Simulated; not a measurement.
Input of the run:

```
crystal:
  lattice:
    - [4.4245623446, 0.0, 0.0]
    - [-2.2122811723, 3.831783391, 0.0]
    - [0.0, 0.0, 32.0]
  atoms:
    - { symbol: Sr, position: [0.0, 0.0, 0.5034294504] }
    - { symbol: Br, position: [0.3333333333, 0.6666666667, 0.5578958251] }
    - { symbol: I, position: [0.3333333333, 0.6666666667, 0.4386747245] }
  periodic: [true, true, false]
basis:
  ecutwfc: 420
kpoints:
  mp_grid: { grid: [6, 6, 1] }
  band_path:
    path:
      - [0, 0, 0]
      - [0.5, 0, 0]
      - [0.333333333333, 0.333333333333, 0]
      - [0, 0, 0]
    npoints: 16
hamiltonian:
  xc: pbe
  dispersion: d3bj
scf:
  occupations: { method: gaussian, width: 0.02 }
output:
  forces: true
  stress: true
  eigenvalues: true
  populations: true
magnetization:
  noncollinear: true
  spin_orbit: true
```

What does the potential across the slab give for the band edges against vacuum?

From the vacuum level at the right face the ionisation potential is 6.44 eV and the electron affinity 3.11 eV; at the left face they are 6.58 and 3.25 eV. The slab's gap, their difference before rounding, is 3.32 eV. The vacuum levels differ by 0.14 eV, so the slab carries a dipole along its normal. The outermost atoms are 3.8 Å apart, which leaves 28.2 Å of vacuum in a cell 32.0 Å high.

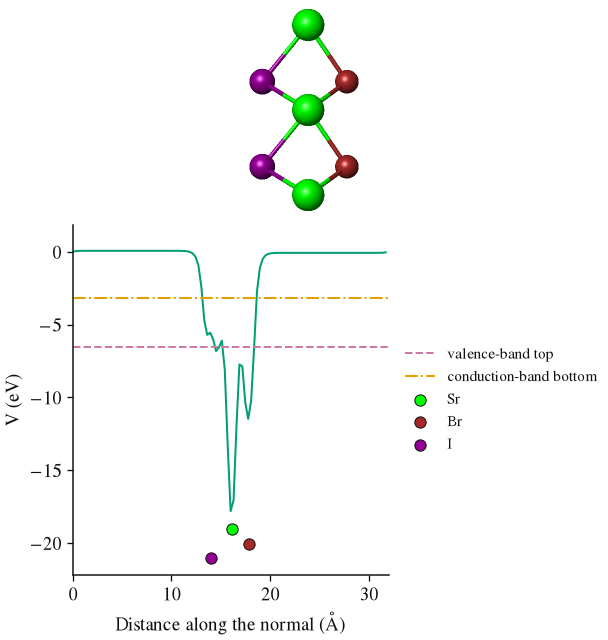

Plane-averaged electrostatic potential energy of an electron across the slab; circles at the bottom mark the heights of the atoms. The structure is drawn too.

Figure made from data computed with an electronic-structure code.

Time and hardware: the PBE+D3(BJ) single point with spin-orbit coupling behind this (3 atoms in its input) took 3.4 min of wall time on one thread (processor not recorded). The program was a development build.
